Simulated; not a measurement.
```yaml
crystal:
  lattice:
    - [3.52153, 0.00000, 0.00000]
    - [-1.76077, 3.04974, 0.00000]
    - [0.00000, 0.00000, 22.91811]
  atoms:
    - { symbol: Y, position: [0.33333, 0.66667, 0.31456] }
    - { symbol: Y, position: [0.66667, 0.33333, 0.19635] }
    - { symbol: C, position: [0.00000, 0.00000, 0.25545] }
```

Level of theory: DFT PBE+D3(BJ), scalar-relativistic, plane waves, PAW.

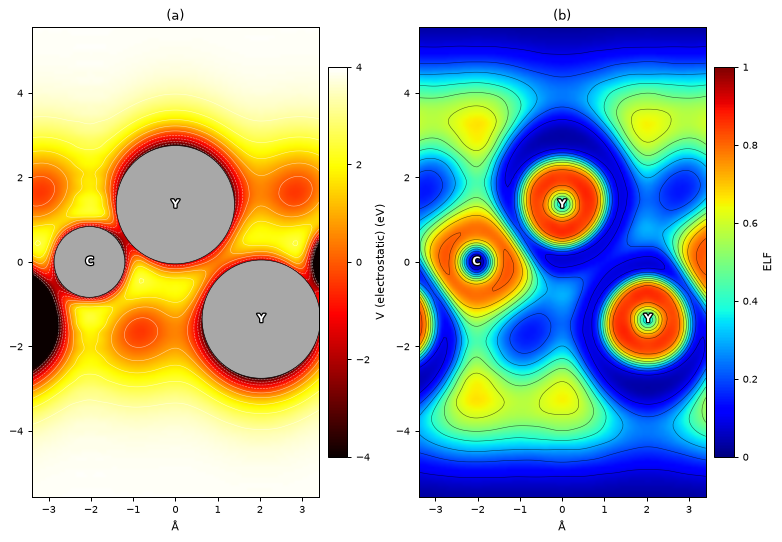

Y₂C (slab). (a) electrostatic potential energy of an electron; (b) ELF on the (110) plane of the calculation cell, a cut from vacuum to vacuum. Grey discs cover the atomic cores in the potential map.

In a PAW calculation such maps are meaningful between the atoms, not at the nuclei.

What does the map show?

The plane passes through Y and C nuclei.
Y–C (2.44 Å): the ELF peaks at about 0.80 in the valence shell of C, 0.7 Å from its nucleus, and is about 0.20 at the midpoint; no localised pair shows between them.
The features right at Y lie inside the PAW spheres, where the map follows smoothed inner orbitals and isn't to be read closely.
Outside the cores the potential energy rises away from the atoms and is highest in the vacuum; its zero is arbitrary.

Metal or insulator at this level of theory?

It is gapless in this calculation (a metal or semimetal).

The PBE+D3(BJ) single point behind this (3 atoms in its input) took 21 s on one thread of Intel Xeon at 2.5 GHz (Skylake/Cascade Lake), with a peak memory of 0.43 GiB. Launch command: `dft run input.yaml --threads 1 --pin off --max-ram 3072MiB --backend cpu --events-out ev --progress --plain --runs-dir out`. The host was shared, and the program was a development build.
